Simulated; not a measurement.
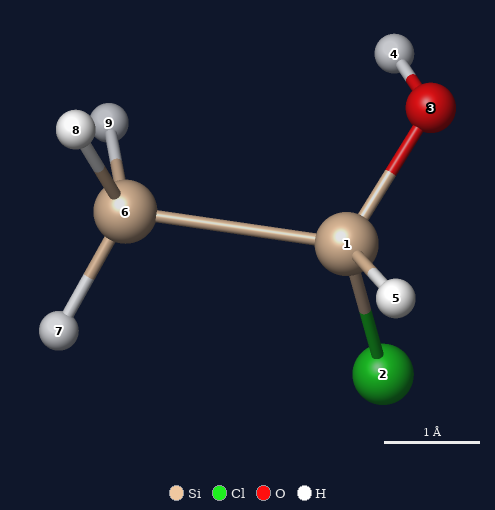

*The input geometry (ball-and-stick view, seen on its broad side; atoms are numbered from 1 in the order of the input).*

Bond lengths as drawn: Cl–Si 2.08 Å, H–O 1.00 Å, H–Si 1.46 to 1.57 Å, O–Si 1.70 Å and Si–Si 2.36 Å.

**Si₂H₅ClO: molecular dynamics (part 1 of 5)**

System: Si₂H₅ClO.
Method: RKS PBE-D4/def2-SVP.

It belongs to a series of runs on one base structure; here: dynamics from the last frame of an earlier run. Figures and captions count atoms from 1; the log counts them from 0 in places.

**Input file**
```yaml
crystal:
  periodic: [false, false, false]
  atoms:
    - { symbol: Si, position_ang: [0.038207, 0.011889, 0.044448] }
    - { symbol: Cl, position_ang: [0.404908, -0.406981, 2.051904] }
    - { symbol: O, position_ang: [1.481992, 0.25395, -0.816709] }
    - { symbol: H, position_ang: [1.956897, -0.606519, -0.998141] }
    - { symbol: H, position_ang: [-0.660606, 1.318961, -0.023177] }
    - { symbol: Si, position_ang: [-1.151059, -1.887122, -0.692143] }
    - { symbol: H, position_ang: [-2.10742, -2.337318, 0.317882] }
    - { symbol: H, position_ang: [-1.699595, -1.673896, -2.150237] }
    - { symbol: H, position_ang: [-0.079113, -2.969848, -0.875043] }
basis:
  gaussian: { orbitals: def2-SVP }
hamiltonian:
  xc: pbe
  dispersion: d4
md:
  timestep: 0.25
  n_steps: 166
  ensemble: nve_milne
  temperature: 700.0
  initial_velocities: maxwell_boltzmann
  seed: 452923
```

Launch command:
```bash
dft run input.yaml --threads 2 --pin off --max-ram 3072MiB --backend cpu --events-out ev --progress --plain --runs-dir out
```

**Log**
```
Engine: dft, x86_64-unknown-linux-gnu
Functional definition: PBE
  parameter kappa = 0.804
  parameter beta = 0.06672455060314922
  exchange = pbe_x(kappa = kappa, mu = beta*pi^2/3)
  correlation = pbe_c(beta = beta)
1020 factors; their error is unknown
mean field evaluation 1: about -30377.0829 eV, gradient 5.3e1 eV
mean field evaluation 2: about -30334.8782 eV, gradient 1.5e2 eV
mean field evaluation 4: about -30382.1990 eV, gradient 6.0e0 eV
mean field evaluation 8: about -30382.3107 eV, gradient 1.2e-1 eV
mean field evaluation 16: about -30382.2297 eV, gradient 7.6e-5 eV
mean field -30382.22972731 eV, -1116.5263486635 hartree, gradient 1.5e-5 eV, S^2 0.000000; 0 other end points of the search recorded, 0 dependent functions left out
the calculation of the forces begins
reference -30382.22976144 eV, -1116.5263499179 hartree; 29, 29 occupied and 64, 64 virtual orbitals, 1020 factors
md step     0: t =     0.00 fs  T =   700.0 K  F+E_penalty+E_count = -30382.44814154 eV  E_kin = 0.633374 eV  conserved = -30381.81476754 eV  (26 SCF iters)
these checks for a lower state are left out or cut short: starts, cluster_reference, orbital_swaps, neighbouring_geometries, increment
1020 factors; their error is unknown
mean field -30382.23990832 eV, -1116.5267228089 hartree, gradient 9.7e-6 eV, S^2 0.000000; 0 other end points of the search recorded, 0 dependent functions left out
the calculation of the forces begins
reference -30382.23994248 eV, -1116.5267240643 hartree; 29, 29 occupied and 64, 64 virtual orbitals, 1020 factors
md step     1: t =     0.25 fs  T =   711.2 K  F+E_penalty+E_count = -30382.45825376 eV  E_kin = 0.643485 eV  conserved = -30381.81476908 eV  (29 SCF iters)
[... from here on the SCF iterations and repeated set-up lines of each step are left out, up to the last step ...]
md step     2: t =     0.50 fs  T =   717.4 K  F+E_penalty+E_count = -30382.46390324 eV  E_kin = 0.649131 eV  conserved = -30381.81477224 eV  (29 SCF iters)
md step     3: t =     0.75 fs  T =   718.8 K  F+E_penalty+E_count = -30382.46520542 eV  E_kin = 0.650429 eV  conserved = -30381.81477670 eV  (29 SCF iters)
md step     4: t =     1.00 fs  T =   715.7 K  F+E_penalty+E_count = -30382.46238058 eV  E_kin = 0.647607 eV  conserved = -30381.81477309 eV  (29 SCF iters)
md step     5: t =     1.25 fs  T =   708.4 K  F+E_penalty+E_count = -30382.45573096 eV  E_kin = 0.640958 eV  conserved = -30381.81477300 eV  (29 SCF iters)
md step     6: t =     1.50 fs  T =   697.2 K  F+E_penalty+E_count = -30382.44560868 eV  E_kin = 0.630832 eV  conserved = -30381.81477673 eV  (29 SCF iters)
md step     7: t =     1.75 fs  T =   682.6 K  F+E_penalty+E_count = -30382.43239468 eV  E_kin = 0.617621 eV  conserved = -30381.81477351 eV  (29 SCF iters)
md step     8: t =     2.00 fs  T =   665.0 K  F+E_penalty+E_count = -30382.41647564 eV  E_kin = 0.601703 eV  conserved = -30381.81477293 eV  (29 SCF iters)
md step     9: t =     2.25 fs  T =   644.8 K  F+E_penalty+E_count = -30382.39823495 eV  E_kin = 0.583459 eV  conserved = -30381.81477640 eV  (29 SCF iters)
md step    10: t =     2.50 fs  T =   622.5 K  F+E_penalty+E_count = -30382.37804582 eV  E_kin = 0.563272 eV  conserved = -30381.81477390 eV  (28 SCF iters)
md step    11: t =     2.75 fs  T =   598.5 K  F+E_penalty+E_count = -30382.35627895 eV  E_kin = 0.541505 eV  conserved = -30381.81477391 eV  (28 SCF iters)
md step    12: t =     3.00 fs  T =   573.1 K  F+E_penalty+E_count = -30382.33331464 eV  E_kin = 0.518538 eV  conserved = -30381.81477633 eV  (28 SCF iters)
md step    13: t =     3.25 fs  T =   546.8 K  F+E_penalty+E_count = -30382.30956120 eV  E_kin = 0.494787 eV  conserved = -30381.81477467 eV  (28 SCF iters)
md step    14: t =     3.50 fs  T =   520.2 K  F+E_penalty+E_count = -30382.28547783 eV  E_kin = 0.470703 eV  conserved = -30381.81477477 eV  (28 SCF iters)
md step    15: t =     3.75 fs  T =   493.8 K  F+E_penalty+E_count = -30382.26159395 eV  E_kin = 0.446818 eV  conserved = -30381.81477616 eV  (28 SCF iters)
md step    16: t =     4.00 fs  T =   468.3 K  F+E_penalty+E_count = -30382.23851826 eV  E_kin = 0.423743 eV  conserved = -30381.81477525 eV  (28 SCF iters)
md step    17: t =     4.25 fs  T =   444.5 K  F+E_penalty+E_count = -30382.21693558 eV  E_kin = 0.402160 eV  conserved = -30381.81477554 eV  (28 SCF iters)
md step    18: t =     4.50 fs  T =   423.1 K  F+E_penalty+E_count = -30382.19757993 eV  E_kin = 0.382804 eV  conserved = -30381.81477600 eV  (27 SCF iters)
md step    19: t =     4.75 fs  T =   405.0 K  F+E_penalty+E_count = -30382.18118329 eV  E_kin = 0.366407 eV  conserved = -30381.81477581 eV  (28 SCF iters)
md step    20: t =     5.00 fs  T =   390.8 K  F+E_penalty+E_count = -30382.16840434 eV  E_kin = 0.353628 eV  conserved = -30381.81477612 eV  (28 SCF iters)
md step    21: t =     5.25 fs  T =   381.3 K  F+E_penalty+E_count = -30382.15974106 eV  E_kin = 0.344965 eV  conserved = -30381.81477576 eV  (28 SCF iters)
md step    22: t =     5.50 fs  T =   376.5 K  F+E_penalty+E_count = -30382.15544248 eV  E_kin = 0.340667 eV  conserved = -30381.81477598 eV  (28 SCF iters)
md step    23: t =     5.75 fs  T =   376.5 K  F+E_penalty+E_count = -30382.15544122 eV  E_kin = 0.340665 eV  conserved = -30381.81477606 eV  (29 SCF iters)
md step    24: t =     6.00 fs  T =   380.8 K  F+E_penalty+E_count = -30382.15931781 eV  E_kin = 0.344544 eV  conserved = -30381.81477425 eV  (29 SCF iters)
md step    25: t =     6.25 fs  T =   388.5 K  F+E_penalty+E_count = -30382.16631538 eV  E_kin = 0.351541 eV  conserved = -30381.81477467 eV  (29 SCF iters)
md step    26: t =     6.50 fs  T =   398.6 K  F+E_penalty+E_count = -30382.17540076 eV  E_kin = 0.360626 eV  conserved = -30381.81477512 eV  (29 SCF iters)
md step    27: t =     6.75 fs  T =   409.6 K  F+E_penalty+E_count = -30382.18536687 eV  E_kin = 0.370594 eV  conserved = -30381.81477334 eV  (29 SCF iters)
md step    28: t =     7.00 fs  T =   420.2 K  F+E_penalty+E_count = -30382.19496173 eV  E_kin = 0.380188 eV  conserved = -30381.81477407 eV  (29 SCF iters)
md step    29: t =     7.25 fs  T =   429.1 K  F+E_penalty+E_count = -30382.20301385 eV  E_kin = 0.388240 eV  conserved = -30381.81477413 eV  (29 SCF iters)
md step    30: t =     7.50 fs  T =   435.2 K  F+E_penalty+E_count = -30382.20854026 eV  E_kin = 0.393768 eV  conserved = -30381.81477201 eV  (29 SCF iters)
md step    31: t =     7.75 fs  T =   437.7 K  F+E_penalty+E_count = -30382.21082210 eV  E_kin = 0.396049 eV  conserved = -30381.81477342 eV  (29 SCF iters)
md step    32: t =     8.00 fs  T =   436.2 K  F+E_penalty+E_count = -30382.20943860 eV  E_kin = 0.394665 eV  conserved = -30381.81477369 eV  (29 SCF iters)
md step    33: t =     8.25 fs  T =   430.5 K  F+E_penalty+E_count = -30382.20426764 eV  E_kin = 0.389496 eV  conserved = -30381.81477193 eV  (29 SCF iters)
md step    34: t =     8.50 fs  T =   420.7 K  F+E_penalty+E_count = -30382.19545316 eV  E_kin = 0.380679 eV  conserved = -30381.81477440 eV  (29 SCF iters)
md step    35: t =     8.75 fs  T =   407.4 K  F+E_penalty+E_count = -30382.18335445 eV  E_kin = 0.368579 eV  conserved = -30381.81477540 eV  (29 SCF iters)
md step    36: t =     9.00 fs  T =   390.9 K  F+E_penalty+E_count = -30382.16848918 eV  E_kin = 0.353716 eV  conserved = -30381.81477350 eV  (29 SCF iters)
md step    37: t =     9.25 fs  T =   372.1 K  F+E_penalty+E_count = -30382.15147284 eV  E_kin = 0.336697 eV  conserved = -30381.81477540 eV  (28 SCF iters)
md step    38: t =     9.50 fs  T =   351.7 K  F+E_penalty+E_count = -30382.13296627 eV  E_kin = 0.318191 eV  conserved = -30381.81477559 eV  (29 SCF iters)
md step    39: t =     9.75 fs  T =   330.3 K  F+E_penalty+E_count = -30382.11363246 eV  E_kin = 0.298859 eV  conserved = -30381.81477360 eV  (29 SCF iters)
md step    40: t =    10.00 fs  T =   308.7 K  F+E_penalty+E_count = -30382.09410291 eV  E_kin = 0.279327 eV  conserved = -30381.81477557 eV  (29 SCF iters)
md step    41: t =    10.25 fs  T =   287.5 K  F+E_penalty+E_count = -30382.07495660 eV  E_kin = 0.260180 eV  conserved = -30381.81477616 eV  (29 SCF iters)
md step    42: t =    10.50 fs  T =   267.4 K  F+E_penalty+E_count = -30382.05670680 eV  E_kin = 0.241933 eV  conserved = -30381.81477413 eV  (29 SCF iters)
md step    43: t =    10.75 fs  T =   248.7 K  F+E_penalty+E_count = -30382.03979666 eV  E_kin = 0.225021 eV  conserved = -30381.81477595 eV  (29 SCF iters)
md step    44: t =    11.00 fs  T =   231.9 K  F+E_penalty+E_count = -30382.02459779 eV  E_kin = 0.209821 eV  conserved = -30381.81477631 eV  (29 SCF iters)
md step    45: t =    11.25 fs  T =   217.3 K  F+E_penalty+E_count = -30382.01141599 eV  E_kin = 0.196641 eV  conserved = -30381.81477464 eV  (29 SCF iters)
md step    46: t =    11.50 fs  T =   205.3 K  F+E_penalty+E_count = -30382.00049922 eV  E_kin = 0.185723 eV  conserved = -30381.81477582 eV  (29 SCF iters)
md step    47: t =    11.75 fs  T =   195.9 K  F+E_penalty+E_count = -30381.99204780 eV  E_kin = 0.177272 eV  conserved = -30381.81477603 eV  (29 SCF iters)
md step    48: t =    12.00 fs  T =   189.5 K  F+E_penalty+E_count = -30381.98622849 eV  E_kin = 0.171454 eV  conserved = -30381.81477490 eV  (29 SCF iters)
md step    49: t =    12.25 fs  T =   186.1 K  F+E_penalty+E_count = -30381.98319143 eV  E_kin = 0.168416 eV  conserved = -30381.81477543 eV  (29 SCF iters)
md step    50: t =    12.50 fs  T =   186.0 K  F+E_penalty+E_count = -30381.98308542 eV  E_kin = 0.168309 eV  conserved = -30381.81477594 eV  (29 SCF iters)
md step    51: t =    12.75 fs  T =   189.3 K  F+E_penalty+E_count = -30381.98606962 eV  E_kin = 0.171294 eV  conserved = -30381.81477576 eV  (29 SCF iters)
md step    52: t =    13.00 fs  T =   196.2 K  F+E_penalty+E_count = -30381.99232153 eV  E_kin = 0.177546 eV  conserved = -30381.81477552 eV  (29 SCF iters)
md step    53: t =    13.25 fs  T =   206.9 K  F+E_penalty+E_count = -30382.00202426 eV  E_kin = 0.187249 eV  conserved = -30381.81477547 eV  (30 SCF iters)
md step    54: t =    13.50 fs  T =   221.7 K  F+E_penalty+E_count = -30382.01533850 eV  E_kin = 0.200562 eV  conserved = -30381.81477640 eV  (29 SCF iters)
md step    55: t =    13.75 fs  T =   240.5 K  F+E_penalty+E_count = -30382.03235394 eV  E_kin = 0.217579 eV  conserved = -30381.81477535 eV  (29 SCF iters)
md step    56: t =    14.00 fs  T =   263.3 K  F+E_penalty+E_count = -30382.05302517 eV  E_kin = 0.238250 eV  conserved = -30381.81477517 eV  (29 SCF iters)
md step    57: t =    14.25 fs  T =   289.9 K  F+E_penalty+E_count = -30382.07710510 eV  E_kin = 0.262328 eV  conserved = -30381.81477679 eV  (27 SCF iters)
md step    58: t =    14.50 fs  T =   319.8 K  F+E_penalty+E_count = -30382.10409379 eV  E_kin = 0.289319 eV  conserved = -30381.81477492 eV  (29 SCF iters)
md step    59: t =    14.75 fs  T =   351.9 K  F+E_penalty+E_count = -30382.13321609 eV  E_kin = 0.318442 eV  conserved = -30381.81477393 eV  (29 SCF iters)
md step    60: t =    15.00 fs  T =   385.4 K  F+E_penalty+E_count = -30382.16344867 eV  E_kin = 0.348672 eV  conserved = -30381.81477627 eV  (29 SCF iters)
md step    61: t =    15.25 fs  T =   418.7 K  F+E_penalty+E_count = -30382.19358747 eV  E_kin = 0.378814 eV  conserved = -30381.81477372 eV  (29 SCF iters)
md step    62: t =    15.50 fs  T =   450.5 K  F+E_penalty+E_count = -30382.22235636 eV  E_kin = 0.407583 eV  conserved = -30381.81477323 eV  (29 SCF iters)
md step    63: t =    15.75 fs  T =   479.4 K  F+E_penalty+E_count = -30382.24853254 eV  E_kin = 0.433757 eV  conserved = -30381.81477594 eV  (29 SCF iters)
md step    64: t =    16.00 fs  T =   504.3 K  F+E_penalty+E_count = -30382.27106753 eV  E_kin = 0.456294 eV  conserved = -30381.81477318 eV  (29 SCF iters)
md step    65: t =    16.25 fs  T =   524.3 K  F+E_penalty+E_count = -30382.28918348 eV  E_kin = 0.474411 eV  conserved = -30381.81477281 eV  (29 SCF iters)
md step    66: t =    16.50 fs  T =   539.0 K  F+E_penalty+E_count = -30382.30243169 eV  E_kin = 0.487655 eV  conserved = -30381.81477645 eV  (29 SCF iters)
md step    67: t =    16.75 fs  T =   548.1 K  F+E_penalty+E_count = -30382.31070619 eV  E_kin = 0.495932 eV  conserved = -30381.81477423 eV  (29 SCF iters)
md step    68: t =    17.00 fs  T =   552.0 K  F+E_penalty+E_count = -30382.31422742 eV  E_kin = 0.499453 eV  conserved = -30381.81477400 eV  (29 SCF iters)
md step    69: t =    17.25 fs  T =   551.2 K  F+E_penalty+E_count = -30382.31348852 eV  E_kin = 0.498712 eV  conserved = -30381.81477609 eV  (29 SCF iters)
md step    70: t =    17.50 fs  T =   546.4 K  F+E_penalty+E_count = -30382.30919064 eV  E_kin = 0.494416 eV  conserved = -30381.81477422 eV  (29 SCF iters)
md step    71: t =    17.75 fs  T =   538.7 K  F+E_penalty+E_count = -30382.30217020 eV  E_kin = 0.487396 eV  conserved = -30381.81477397 eV  (29 SCF iters)
md step    72: t =    18.00 fs  T =   528.9 K  F+E_penalty+E_count = -30382.29332862 eV  E_kin = 0.478553 eV  conserved = -30381.81477583 eV  (29 SCF iters)
md step    73: t =    18.25 fs  T =   518.1 K  F+E_penalty+E_count = -30382.28357065 eV  E_kin = 0.468796 eV  conserved = -30381.81477491 eV  (29 SCF iters)
md step    74: t =    18.50 fs  T =   507.3 K  F+E_penalty+E_count = -30382.27375619 eV  E_kin = 0.458982 eV  conserved = -30381.81477450 eV  (29 SCF iters)
md step    75: t =    18.75 fs  T =   497.2 K  F+E_penalty+E_count = -30382.26466032 eV  E_kin = 0.449885 eV  conserved = -30381.81477526 eV  (29 SCF iters)
md step    76: t =    19.00 fs  T =   488.7 K  F+E_penalty+E_count = -30382.25694207 eV  E_kin = 0.442167 eV  conserved = -30381.81477535 eV  (27 SCF iters)
md step    77: t =    19.25 fs  T =   482.3 K  F+E_penalty+E_count = -30382.25112567 eV  E_kin = 0.436350 eV  conserved = -30381.81477523 eV  (29 SCF iters)
md step    78: t =    19.50 fs  T =   478.3 K  F+E_penalty+E_count = -30382.24758421 eV  E_kin = 0.432809 eV  conserved = -30381.81477501 eV  (29 SCF iters)
md step    79: t =    19.75 fs  T =   477.2 K  F+E_penalty+E_count = -30382.24652816 eV  E_kin = 0.431752 eV  conserved = -30381.81477596 eV  (29 SCF iters)
md step    80: t =    20.00 fs  T =   478.8 K  F+E_penalty+E_count = -30382.24800462 eV  E_kin = 0.433229 eV  conserved = -30381.81477589 eV  (29 SCF iters)
md step    81: t =    20.25 fs  T =   483.1 K  F+E_penalty+E_count = -30382.25190038 eV  E_kin = 0.437126 eV  conserved = -30381.81477442 eV  (29 SCF iters)
md step    82: t =    20.50 fs  T =   489.8 K  F+E_penalty+E_count = -30382.25795644 eV  E_kin = 0.443180 eV  conserved = -30381.81477610 eV  (29 SCF iters)
md step    83: t =    20.75 fs  T =   498.5 K  F+E_penalty+E_count = -30382.26579686 eV  E_kin = 0.451021 eV  conserved = -30381.81477603 eV  (29 SCF iters)
md step    84: t =    21.00 fs  T =   508.6 K  F+E_penalty+E_count = -30382.27496813 eV  E_kin = 0.460195 eV  conserved = -30381.81477357 eV  (29 SCF iters)
md step    85: t =    21.25 fs  T =   519.7 K  F+E_penalty+E_count = -30382.28498753 eV  E_kin = 0.470212 eV  conserved = -30381.81477520 eV  (29 SCF iters)
md step    86: t =    21.50 fs  T =   531.2 K  F+E_penalty+E_count = -30382.29539868 eV  E_kin = 0.480624 eV  conserved = -30381.81477507 eV  (29 SCF iters)
md step    87: t =    21.75 fs  T =   542.7 K  F+E_penalty+E_count = -30382.30581590 eV  E_kin = 0.491043 eV  conserved = -30381.81477257 eV  (29 SCF iters)
md step    88: t =    22.00 fs  T =   553.9 K  F+E_penalty+E_count = -30382.31595439 eV  E_kin = 0.501179 eV  conserved = -30381.81477513 eV  (29 SCF iters)
md step    89: t =    22.25 fs  T =   564.6 K  F+E_penalty+E_count = -30382.32564060 eV  E_kin = 0.510865 eV  conserved = -30381.81477512 eV  (29 SCF iters)
md step    90: t =    22.50 fs  T =   574.7 K  F+E_penalty+E_count = -30382.33478724 eV  E_kin = 0.520015 eV  conserved = -30381.81477194 eV  (29 SCF iters)
md step    91: t =    22.75 fs  T =   584.2 K  F+E_penalty+E_count = -30382.34334633 eV  E_kin = 0.528572 eV  conserved = -30381.81477462 eV  (29 SCF iters)
md step    92: t =    23.00 fs  T =   592.9 K  F+E_penalty+E_count = -30382.35124767 eV  E_kin = 0.536473 eV  conserved = -30381.81477490 eV  (29 SCF iters)
md step    93: t =    23.25 fs  T =   600.7 K  F+E_penalty+E_count = -30382.35833587 eV  E_kin = 0.543564 eV  conserved = -30381.81477204 eV  (29 SCF iters)
md step    94: t =    23.50 fs  T =   607.4 K  F+E_penalty+E_count = -30382.36432854 eV  E_kin = 0.549553 eV  conserved = -30381.81477518 eV  (29 SCF iters)
md step    95: t =    23.75 fs  T =   612.3 K  F+E_penalty+E_count = -30382.36880530 eV  E_kin = 0.554030 eV  conserved = -30381.81477557 eV  (27 SCF iters)
md step    96: t =    24.00 fs  T =   615.0 K  F+E_penalty+E_count = -30382.37123374 eV  E_kin = 0.556461 eV  conserved = -30381.81477269 eV  (28 SCF iters)
md step    97: t =    24.25 fs  T =   614.8 K  F+E_penalty+E_count = -30382.37102936 eV  E_kin = 0.556253 eV  conserved = -30381.81477607 eV  (28 SCF iters)
md step    98: t =    24.50 fs  T =   611.0 K  F+E_penalty+E_count = -30382.36763210 eV  E_kin = 0.552855 eV  conserved = -30381.81477675 eV  (28 SCF iters)
md step    99: t =    24.75 fs  T =   603.2 K  F+E_penalty+E_count = -30382.36059131 eV  E_kin = 0.545817 eV  conserved = -30381.81477412 eV  (28 SCF iters)
md step   100: t =    25.00 fs  T =   591.1 K  F+E_penalty+E_count = -30382.34963673 eV  E_kin = 0.534860 eV  conserved = -30381.81477655 eV  (28 SCF iters)
md step   101: t =    25.25 fs  T =   574.6 K  F+E_penalty+E_count = -30382.33472718 eV  E_kin = 0.519951 eV  conserved = -30381.81477629 eV  (29 SCF iters)
md step   102: t =    25.50 fs  T =   554.0 K  F+E_penalty+E_count = -30382.31607396 eV  E_kin = 0.501300 eV  conserved = -30381.81477419 eV  (29 SCF iters)
md step   103: t =    25.75 fs  T =   529.8 K  F+E_penalty+E_count = -30382.29413596 eV  E_kin = 0.479360 eV  conserved = -30381.81477639 eV  (29 SCF iters)
md step   104: t =    26.00 fs  T =   502.7 K  F+E_penalty+E_count = -30382.26959573 eV  E_kin = 0.454819 eV  conserved = -30381.81477640 eV  (29 SCF iters)
md step   105: t =    26.25 fs  T =   473.6 K  F+E_penalty+E_count = -30382.24331944 eV  E_kin = 0.428545 eV  conserved = -30381.81477459 eV  (29 SCF iters)
```

The PBE-D4/def2-SVP dynamics run behind this (9 atoms in its input) took 3.1 min of wall time on 2 threads of Intel Xeon Platinum 8375C (Ice Lake), with a peak memory of 0.15 GiB. The host was shared with other jobs. The program was a development build.
